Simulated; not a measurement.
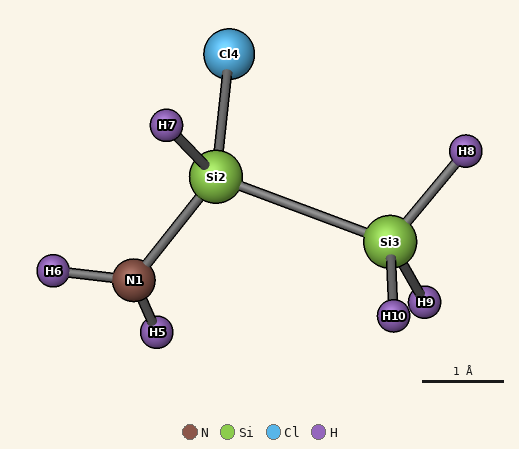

The input geometry (ball-and-stick view, seen at a tilt; atoms are numbered from 1 in the order of the input).

# Geometry relaxation of Si2NH6Cl

System: Si2NH6Cl.
Method: HF/3-21G, RHF.

The geometry comes from this level: PBE0-D4/def2-TZVP. Figures and captions count atoms from 1; the log counts them from 0 in places.

## Input
```yaml
crystal:
  periodic: [false, false, false]
  atoms:
    - {symbol: "N", position_ang: [-0.500400, 1.640400, -0.476600]}
    - {symbol: Si, position_ang: [-0.088700, 0.024400, -0.834700]}
    - {symbol: Si, position_ang: [0.678000, -1.030800, 1.103600]}
    - {symbol: Cl, position_ang: [-1.669600, -1.135800, -1.538400]}
    - {symbol: H, position_ang: [-1.066800, 1.857300, 0.327900]}
    - {symbol: H, position_ang: [-0.657600, 2.302300, -1.220500]}
    - {symbol: H, position_ang: [0.889100, 0.060000, -1.948200]}
    - {symbol: H, position_ang: [0.872200, -2.482600, 0.855100]}
    - {symbol: H, position_ang: [-0.336100, -0.853800, 2.179500]}
    - {symbol: H, position_ang: [1.962900, -0.432600, 1.555400]}
basis:
  gaussian: {orbitals: 3-21G.json}
hamiltonian: {xc: hf}
relax: {f_tol: 0.002}
output: {orbitals: {seedname: orbitals}}
```

Hardware: 1 thread of Intel Xeon @ 2.50GHz (Skylake/Cascade Lake), 16 GiB of memory available, shared host.

Launch command:
```bash
dft run molecule.yaml --threads 1 --pin off --max-ram 3480MiB --events-out events.jsonl --progress --plain --runs-dir runs
```

## What the program printed
```
The last accepted step is kept in runs//last_step.txt (removed where the run ends without a failure and the disk answers)
Functional definition: HF
  name "HF"
  exchange = exact_x
  correlation = 0
733 factors; integrals over basis functions are off by at most 3.0e-4 eV
mean field evaluation 1: about -29652.7097 eV, gradient 2.6e1 eV
mean field evaluation 2: about -29652.7120 eV, gradient 2.6e1 eV
mean field evaluation 4: about -29654.3854 eV, gradient 2.1e0 eV
mean field evaluation 8: about -29654.4006 eV, gradient 1.0e-2 eV
mean field -29654.40060878 eV, -1089.7791218980 hartree, gradient 2.8e-5 eV, S^2 0.000000; 0 other end points of the search recorded, 0 dependent functions left out
the calculation of the forces begins
reference -29654.40060878 eV, -1089.7791218980 hartree; 29, 29 occupied and 31, 31 virtual orbitals, 733 factors
relax step   1: F+E_penalty+E_count = -29654.40060878 eV  Δ(F+E_penalty+E_count) = +0.000e0 eV  max|allowed force component| = 2.140e0 eV/Å  Δτ_max = 0.0000 Å  (29 SCF iters, accepted)
these checks for a lower state are left out or cut short: starts, cluster_reference, orbital_swaps, neighbouring_geometries, increment
733 factors; integrals over basis functions are off by at most 3.0e-4 eV
mean field evaluation 16: about -29654.5924 eV, gradient 1.2e-4 eV
mean field -29654.59236044 eV, -1089.7861686414 hartree, gradient 4.6e-6 eV, S^2 0.000000; 0 other end points of the search recorded, 0 dependent functions left out
[... from here on the field's lines of each further geometry are left out, up to the last ...]
relax step   2: F+E_penalty+E_count = -29654.59236044 eV  Δ(F+E_penalty+E_count) = -1.918e-1 eV  max|allowed force component| = 5.464e-1 eV/Å  Δτ_max = 0.1135 Å  (32 SCF iters, accepted)
relax step   3: F+E_penalty+E_count = -29654.60445006 eV  Δ(F+E_penalty+E_count) = -1.209e-2 eV  max|allowed force component| = 2.515e-1 eV/Å  Δτ_max = 0.0407 Å  (25 SCF iters, accepted)
relax step   4: F+E_penalty+E_count = -29654.60739404 eV  Δ(F+E_penalty+E_count) = -2.944e-3 eV  max|allowed force component| = 4.756e-2 eV/Å  Δτ_max = 0.0141 Å  (26 SCF iters, accepted)
relax step   5: F+E_penalty+E_count = -29654.60790484 eV  Δ(F+E_penalty+E_count) = -5.108e-4 eV  max|allowed force component| = 3.532e-2 eV/Å  Δτ_max = 0.0230 Å  (26 SCF iters, accepted)
relax step   6: F+E_penalty+E_count = -29654.60848837 eV  Δ(F+E_penalty+E_count) = -5.835e-4 eV  max|allowed force component| = 2.461e-2 eV/Å  Δτ_max = 0.0272 Å  (25 SCF iters, accepted)
relax step   7: F+E_penalty+E_count = -29654.60876939 eV  Δ(F+E_penalty+E_count) = -2.810e-4 eV  max|allowed force component| = 2.019e-2 eV/Å  Δτ_max = 0.0254 Å  (26 SCF iters, accepted)
relax step   8: F+E_penalty+E_count = -29654.60896894 eV  Δ(F+E_penalty+E_count) = -1.996e-4 eV  max|allowed force component| = 1.717e-2 eV/Å  Δτ_max = 0.0251 Å  (26 SCF iters, accepted)
relax step   9: F+E_penalty+E_count = -29654.60906894 eV  Δ(F+E_penalty+E_count) = -1.000e-4 eV  max|allowed force component| = 1.620e-2 eV/Å  Δτ_max = 0.0143 Å  (26 SCF iters, accepted)
relax step  10: F+E_penalty+E_count = -29654.60912252 eV  Δ(F+E_penalty+E_count) = -5.358e-5 eV  max|allowed force component| = 9.171e-3 eV/Å  Δτ_max = 0.0103 Å  (26 SCF iters, accepted)
relax step  11: F+E_penalty+E_count = -29654.60913784 eV  Δ(F+E_penalty+E_count) = -1.532e-5 eV  max|allowed force component| = 4.050e-3 eV/Å  Δτ_max = 0.0038 Å  (27 SCF iters, accepted)
relax step  12: F+E_penalty+E_count = -29654.60914054 eV  Δ(F+E_penalty+E_count) = -2.699e-6 eV  max|allowed force component| = 2.630e-3 eV/Å  Δτ_max = 0.0016 Å  (16 SCF iters, accepted)
the calculation of the forces begins
reference -29654.60914163 eV, -1089.7867853389 hartree; 29, 29 occupied and 31, 31 virtual orbitals, 733 factors
relax step  13: F+E_penalty+E_count = -29654.60914163 eV  Δ(F+E_penalty+E_count) = -1.089e-6 eV  max|allowed force component| = 1.003e-3 eV/Å  Δτ_max = 0.0007 Å  (16 SCF iters, accepted)
733 factors; integrals over basis functions are off by at most 3.1e-4 eV
mean field evaluation 96: about -29654.6082 eV, gradient 4.6e-1 eV
```

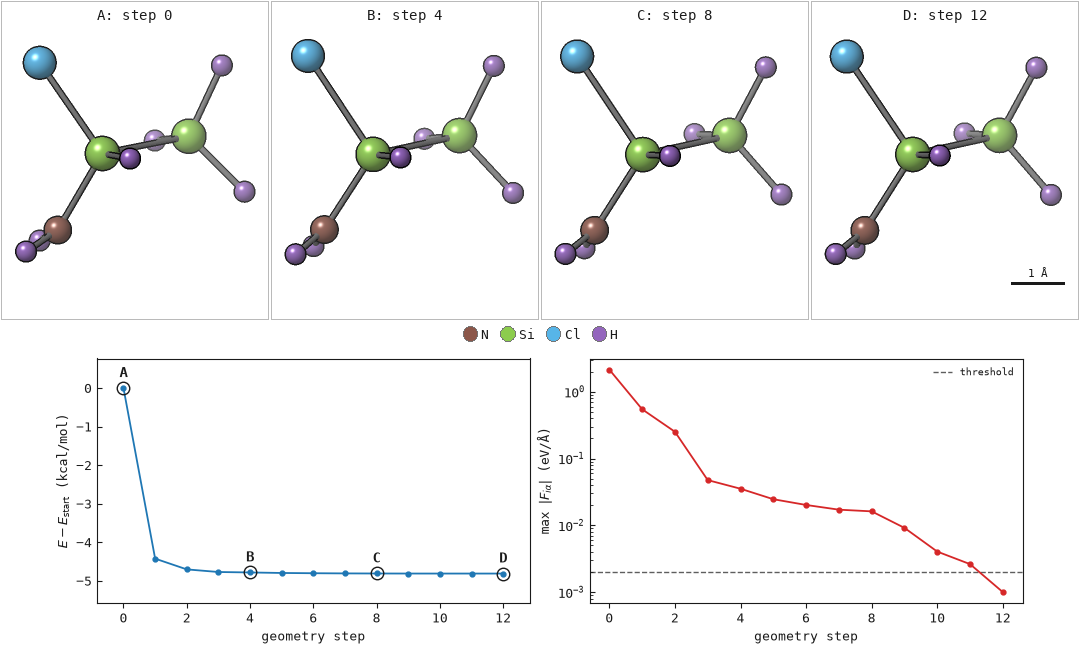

Frames of the relaxation (ball-and-stick view, seen at a tilt) above the curves, on which the letters mark them (the first geometry is step 0 here and step 1 in the log).

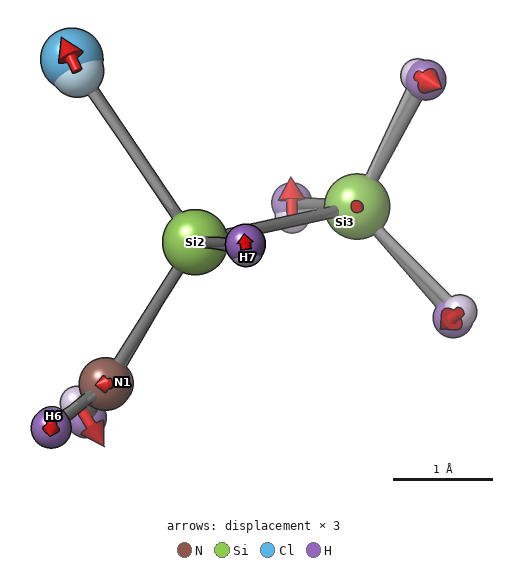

Start (faint) and end (solid) with the displacements as red arrows, magnified 3 times (ball-and-stick view, seen at a tilt). The two geometries are laid on each other by the best rigid fit. The largest move after the best rigid fit is that of H5, 0.18 Å. Largest moves by element: H 0.18 Å, Cl 0.14 Å, N 0.06 Å, Si 0.04 Å. Among the contacts that change: Si2–Cl4 2.083 → 2.232 Å, Si2–Si3 2.336 → 2.364 Å, N1–Si2 1.706 → 1.723 Å, Si2–H7 1.482 → 1.475 Å. Among the angles that change: N1–Si2–Si3 109.4° → 111.9°, Si2–N1–H5 120.5° → 122.8°, Si2–Si3–H10 110.7° → 108.6°. Over 12 geometry steps the energy falls by 4.81 kcal/mol. Largest force component: 2.1 eV/Å at the start, 0.001 eV/Å at the end. (Atoms are counted from 1 in the order of the input.)

```
mean field -29654.60914163 eV, -1089.7867853389 hartree, gradient 1.7e-5 eV, S^2 0.000000; 1 other end points of the search recorded, 0 dependent functions left out
the calculation of the forces begins
reference -29654.60914163 eV, -1089.7867853389 hartree; 29, 29 occupied and 31, 31 virtual orbitals, 733 factors
Total energy: -29654.60914163 eV, -1089.7867853389 hartree
Atom 0 at    -0.539232     1.668631    -0.514123 Å, force     0.000128     0.000704    -0.000662 eV/Å
Atom 1 at    -0.077003     0.038827    -0.826056 Å, force    -0.000813    -0.000759     0.001003 eV/Å
Atom 2 at     0.673653    -1.053129     1.131348 Å, force     0.000614     0.000622    -0.000199 eV/Å
Atom 3 at    -1.768859    -1.228071    -1.541971 Å, force    -0.000162    -0.000179    -0.000169 eV/Å
Atom 4 at    -0.928217     1.964778     0.359334 Å, force    -0.000203    -0.000171     0.000581 eV/Å
Atom 5 at    -0.637435     2.350850    -1.241232 Å, force     0.000383    -0.000630     0.000158 eV/Å
Atom 6 at     0.865146     0.010435    -1.960148 Å, force     0.000363     0.000056    -0.000065 eV/Å
Atom 7 at     0.991415    -2.464130     0.807314 Å, force    -0.000229     0.000216    -0.000499 eV/Å
Atom 8 at    -0.389464    -0.980511     2.165302 Å, force    -0.000219     0.000236    -0.000384 eV/Å
Atom 9 at     1.892997    -0.358878     1.623332 Å, force     0.000139    -0.000096     0.000235 eV/Å
Dipole moment:     0.482932     0.657880     0.369914 e Å
```

## Trajectory as extended XYZ (Å, eV, eV/Å), 13 frames, from step=1 to step=13
```
10
Properties=species:S:1:pos:R:3:forces:R:3 step=1 energy=-29654.40061
N    -0.5004    1.6404   -0.4766   -0.9943   0.9092   0.0167
Si   -0.0887    0.0244   -0.8347    2.1397   0.4523   0.2714
Si    0.6780   -1.0308    1.1036    0.1182  -0.2279   0.3611
Cl   -1.6696   -1.1358   -1.5384   -1.7326  -1.2288  -0.7977
H    -1.0668    1.8573    0.3279    0.3098   0.0812  -0.0095
H    -0.6576    2.3023   -1.2205    0.2195   0.0041   0.1808
H     0.8891    0.0600   -1.9482   -0.0479  -0.0636   0.0854
H     0.8722   -2.4826    0.8551    0.0066   0.0226  -0.0260
H    -0.3361   -0.8538    2.1795   -0.0012   0.0167  -0.0255
H     1.9629   -0.4326    1.5554   -0.0177   0.0342  -0.0566
10
Properties=species:S:1:pos:R:3:forces:R:3 step=2 energy=-29654.59236
N    -0.5630    1.6444   -0.5033   -0.3380   0.3898   0.3808
Si   -0.0768    0.0231   -0.8353    0.3245   0.3259   0.0496
Si    0.6873   -1.0481    1.1273   -0.1035  -0.0862   0.0591
Cl   -1.7338   -1.2006   -1.6059   -0.1954  -0.2300  -0.1142
H    -1.0115    1.9128    0.3668    0.3039  -0.1632  -0.5464
H    -0.6537    2.3456   -1.2223    0.0445  -0.2246   0.2121
H     0.9125    0.0515   -1.9339   -0.0793  -0.0662   0.0054
H     0.8935   -2.4949    0.8638    0.0157   0.0513  -0.0056
H    -0.3371   -0.8662    2.1919    0.0482  -0.0024  -0.0174
H     1.9655   -0.4187    1.5540   -0.0206   0.0055  -0.0235
10
Properties=species:S:1:pos:R:3:forces:R:3 step=3 energy=-29654.60445
N    -0.5560    1.6538   -0.4972   -0.1373   0.0915   0.1493
Si   -0.0635    0.0349   -0.8376   -0.0017   0.1195   0.0244
Si    0.6676   -1.0511    1.1323    0.0485   0.0008  -0.0153
Cl   -1.7144   -1.2354   -1.6142   -0.0815  -0.0509  -0.0236
H    -0.9738    1.9217    0.3795    0.1358  -0.0907  -0.2515
H    -0.6662    2.3511   -1.2116    0.0330  -0.0903   0.0721
H     0.8968    0.0437   -1.9595   -0.0008   0.0017   0.0582
H     0.8937   -2.4918    0.8620   -0.0054   0.0287  -0.0066
H    -0.3439   -0.8730    2.2072    0.0016   0.0065  -0.0459
H     1.9426   -0.4050    1.5422    0.0078  -0.0168   0.0389
10
Properties=species:S:1:pos:R:3:forces:R:3 step=4 energy=-29654.60739
N    -0.5617    1.6537   -0.4977   -0.0116  -0.0183  -0.0079
Si   -0.0720    0.0350   -0.8346    0.0107   0.0476   0.0046
Si    0.6739   -1.0489    1.1294    0.0054   0.0025  -0.0038
Cl   -1.7262   -1.2430   -1.6130    0.0034   0.0120   0.0180
H    -0.9758    1.9237    0.3733    0.0117  -0.0138  -0.0095
H    -0.6536    2.3534   -1.2092    0.0060  -0.0247  -0.0039
H     0.8958    0.0411   -1.9479   -0.0100   0.0030   0.0026
H     0.9008   -2.4873    0.8539   -0.0060   0.0032  -0.0034
H    -0.3454   -0.8708    2.1950   -0.0043  -0.0121  -0.0014
H     1.9471   -0.4082    1.5540   -0.0053   0.0007   0.0047
10
Properties=species:S:1:pos:R:3:forces:R:3 step=5 energy=-29654.60791
N    -0.5584    1.6552   -0.4995    0.0054  -0.0182  -0.0061
Si   -0.0692    0.0364   -0.8343    0.0062   0.0353   0.0025
Si    0.6761   -1.0497    1.1278    0.0029   0.0071  -0.0083
Cl   -1.7323   -1.2413   -1.5927   -0.0027   0.0005   0.0017
H    -0.9711    1.9257    0.3718    0.0082  -0.0022  -0.0065
H    -0.6496    2.3538   -1.2121   -0.0005  -0.0185  -0.0015
H     0.8908    0.0392   -1.9540   -0.0085   0.0037  -0.0015
H     0.9140   -2.4856    0.8494   -0.0032   0.0026  -0.0082
H    -0.3579   -0.8829    2.1800   -0.0016  -0.0106   0.0189
H     1.9406   -0.4018    1.5668   -0.0063   0.0001   0.0089
10
Properties=species:S:1:pos:R:3:forces:R:3 step=6 energy=-29654.60849
N    -0.5531    1.6588   -0.5051    0.0154  -0.0169  -0.0006
Si   -0.0659    0.0390   -0.8327   -0.0127   0.0246  -0.0089
Si    0.6772   -1.0489    1.1288    0.0052  -0.0068   0.0067
Cl   -1.7389   -1.2388   -1.5715    0.0001  -0.0069  -0.0017
H    -0.9570    1.9341    0.3683   -0.0037   0.0156   0.0066
H    -0.6533    2.3506   -1.2226   -0.0029  -0.0007  -0.0033
H     0.8827    0.0367   -1.9616    0.0034  -0.0062   0.0031
H     0.9284   -2.4792    0.8342    0.0061  -0.0002  -0.0040
H    -0.3682   -0.9073    2.1738   -0.0033  -0.0028   0.0075
H     1.9309   -0.3962    1.5915   -0.0077   0.0003  -0.0055
10
Properties=species:S:1:pos:R:3:forces:R:3 step=7 energy=-29654.60877
N    -0.5478    1.6634   -0.5089    0.0018  -0.0148   0.0036
Si   -0.0673    0.0410   -0.8306   -0.0055  -0.0033  -0.0003
Si    0.6757   -1.0500    1.1294    0.0042  -0.0026   0.0091
Cl   -1.7458   -1.2389   -1.5557    0.0016   0.0021  -0.0076
H    -0.9449    1.9444    0.3658   -0.0041   0.0202   0.0018
H    -0.6531    2.3500   -1.2307   -0.0015   0.0085   0.0001
H     0.8788    0.0306   -1.9614    0.0001  -0.0085  -0.0027
H     0.9452   -2.4746    0.8218    0.0060   0.0045   0.0009
H    -0.3774   -0.9307    2.1701    0.0066  -0.0017  -0.0026
H     1.9195   -0.3863    1.6034   -0.0091  -0.0044  -0.0022
10
Properties=species:S:1:pos:R:3:forces:R:3 step=8 energy=-29654.60897
N    -0.5448    1.6677   -0.5130   -0.0007  -0.0103   0.0170
Si   -0.0712    0.0420   -0.8270   -0.0015  -0.0157  -0.0131
Si    0.6749   -1.0515    1.1309   -0.0010  -0.0056   0.0158
Cl   -1.7535   -1.2357   -1.5478   -0.0026   0.0031  -0.0013
H    -0.9347    1.9567    0.3625   -0.0032   0.0172  -0.0093
H    -0.6501    2.3502   -1.2387   -0.0016   0.0069   0.0043
H     0.8721    0.0214   -1.9601    0.0053  -0.0025  -0.0005
H     0.9650   -2.4701    0.8119    0.0006   0.0114   0.0028
H    -0.3837   -0.9550    2.1692    0.0153  -0.0015  -0.0128
H     1.9090   -0.3769    1.6151   -0.0105  -0.0029  -0.0031
10
Properties=species:S:1:pos:R:3:forces:R:3 step=9 energy=-29654.60907
N    -0.5431    1.6690   -0.5145    0.0011  -0.0063   0.0133
Si   -0.0750    0.0411   -0.8260    0.0007  -0.0162  -0.0021
Si    0.6738   -1.0525    1.1312   -0.0019  -0.0042   0.0143
Cl   -1.7613   -1.2322   -1.5449    0.0013   0.0047  -0.0018
H    -0.9325    1.9617    0.3601   -0.0015   0.0106  -0.0114
H    -0.6434    2.3513   -1.2412   -0.0026   0.0035   0.0050
H     0.8706    0.0151   -1.9572   -0.0014   0.0001  -0.0035
H     0.9777   -2.4673    0.8078   -0.0015   0.0116   0.0027
H    -0.3852   -0.9691    2.1701    0.0122  -0.0008  -0.0147
H     1.9014   -0.3683    1.6179   -0.0065  -0.0029  -0.0018
10
Properties=species:S:1:pos:R:3:forces:R:3 step=10 energy=-29654.60912
N    -0.5405    1.6690   -0.5141   -0.0002  -0.0054   0.0062
Si   -0.0771    0.0395   -0.8254    0.0033  -0.0092  -0.0059
Si    0.6738   -1.0529    1.1317   -0.0034  -0.0020   0.0034
Cl   -1.7669   -1.2287   -1.5445   -0.0003   0.0018   0.0026
H    -0.9309    1.9636    0.3593    0.0006   0.0059  -0.0062
H    -0.6380    2.3514   -1.2411   -0.0016   0.0012   0.0028
H     0.8666    0.0102   -1.9583    0.0000   0.0042   0.0008
H     0.9878   -2.4651    0.8070   -0.0018   0.0076   0.0030
H    -0.3878   -0.9771    2.1677    0.0076  -0.0015  -0.0062
H     1.8960   -0.3611    1.6209   -0.0042  -0.0026  -0.0004
10
Properties=species:S:1:pos:R:3:forces:R:3 step=11 energy=-29654.60914
N    -0.5395    1.6685   -0.5141    0.0015  -0.0040   0.0026
Si   -0.0774    0.0387   -0.8262    0.0001  -0.0011  -0.0019
Si    0.6735   -1.0530    1.1313    0.0015  -0.0023   0.0027
Cl   -1.7693   -1.2275   -1.5432    0.0014   0.0002   0.0009
H    -0.9293    1.9638    0.3593   -0.0001   0.0030  -0.0024
H    -0.6366    2.3512   -1.2409   -0.0010   0.0004   0.0009
H     0.8655    0.0101   -1.9598   -0.0012   0.0007   0.0011
H     0.9914   -2.4643    0.8080   -0.0015   0.0028  -0.0008
H    -0.3887   -0.9800    2.1662    0.0005   0.0004  -0.0024
H     1.8933   -0.3588    1.6225   -0.0012  -0.0001  -0.0008
10
Properties=species:S:1:pos:R:3:forces:R:3 step=12 energy=-29654.60914
N    -0.5391    1.6684   -0.5140    0.0007  -0.0026   0.0010
Si   -0.0772    0.0385   -0.8261    0.0008   0.0020  -0.0002
Si    0.6737   -1.0529    1.1314   -0.0004  -0.0003  -0.0017
Cl   -1.7694   -1.2279   -1.5420    0.0011  -0.0001   0.0001
H    -0.9283    1.9641    0.3595   -0.0003   0.0018  -0.0009
H    -0.6368    2.3509   -1.2410   -0.0006   0.0006   0.0002
H     0.8652    0.0102   -1.9600   -0.0011  -0.0006   0.0000
H     0.9917   -2.4638    0.8070    0.0001   0.0004   0.0011
H    -0.3897   -0.9803    2.1650    0.0003  -0.0005   0.0006
H     1.8929   -0.3583    1.6234   -0.0005  -0.0007  -0.0001
10
Properties=species:S:1:pos:R:3:forces:R:3 step=13 energy=-29654.60914
N    -0.5392    1.6686   -0.5141    0.0001   0.0007  -0.0007
Si   -0.0770    0.0388   -0.8261   -0.0008  -0.0008   0.0010
Si    0.6737   -1.0531    1.1313    0.0006   0.0006  -0.0002
Cl   -1.7689   -1.2281   -1.5420   -0.0002  -0.0002  -0.0002
H    -0.9282    1.9648    0.3593   -0.0002  -0.0002   0.0006
H    -0.6374    2.3508   -1.2412    0.0004  -0.0006   0.0002
H     0.8651    0.0104   -1.9601    0.0004   0.0001  -0.0001
H     0.9914   -2.4641    0.8073   -0.0002   0.0002  -0.0005
H    -0.3895   -0.9805    2.1653   -0.0002   0.0002  -0.0004
H     1.8930   -0.3589    1.6233    0.0001  -0.0001   0.0002
```

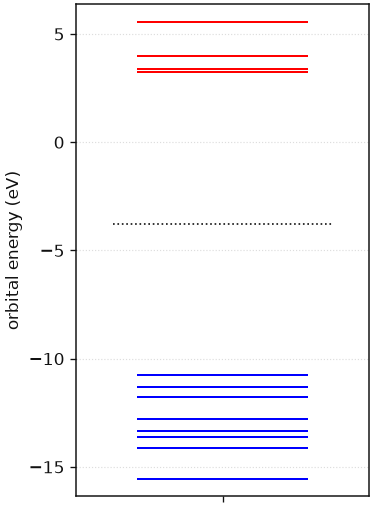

Orbital energies near the frontier; the dotted line parts filled from empty levels, and levels within 0.02 eV of each other stand side by side. Highest filled −10.77 eV, lowest empty 3.25 eV, 14.02 eV apart.

## Summary

```json
{"quantity": "outcome", "value": "converged"}
{"quantity": "total energy", "value": "−1089.786785 hartree"}
{"quantity": "basis functions", "value": "60"}
{"quantity": "largest force", "value": "0.001 eV/Å"}
{"quantity": "SCF solution under orbital rotations", "value": "stable"}
{"quantity": "HOMO", "value": "−10.77 eV"}
{"quantity": "LUMO", "value": "3.25 eV"}
{"quantity": "dipole moment", "value": "4.30 D"}
{"quantity": "wall time", "value": "29 s"}
{"quantity": "peak memory", "value": "0.15 GiB"}
```
